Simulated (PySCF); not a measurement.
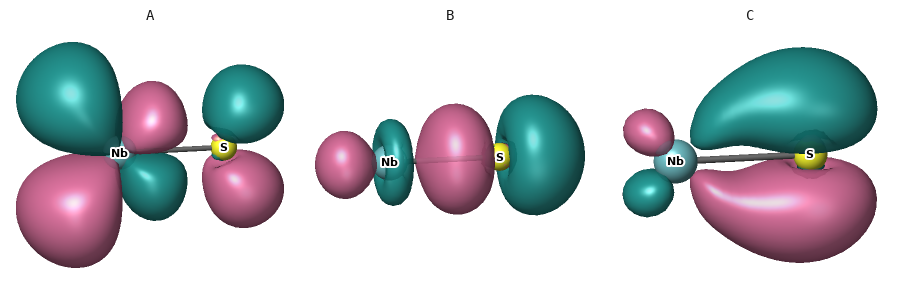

Figure. NbS (quartet). Three frontier β-spin orbitals, each drawn at the value that holds 80 % of its norm (teal and pink are the two phases), in no order; of a degenerate pair one member is drawn.

⟨S²⟩ = 3.82, above the pure value of 3.75; core potentials replace the inner electrons of Nb.

Level of theory: PBE0/def2-TZVPP, non-relativistic Hamiltonian with scalar-relativistic core potentials where named, at a bond length of 2.127 Å in PySCF 2.14.0.

**Name the orbitals and rank them from lowest to highest energy.**

Orbital B: σ, occupied in this spin, −8.06 eV; mainly on S (75 %).
Orbital C: π, occupied in this spin, −7.49 eV; mainly on S (80 %).
Orbital A: π, empty in this spin, −1.14 eV; mainly on Nb (85 %).
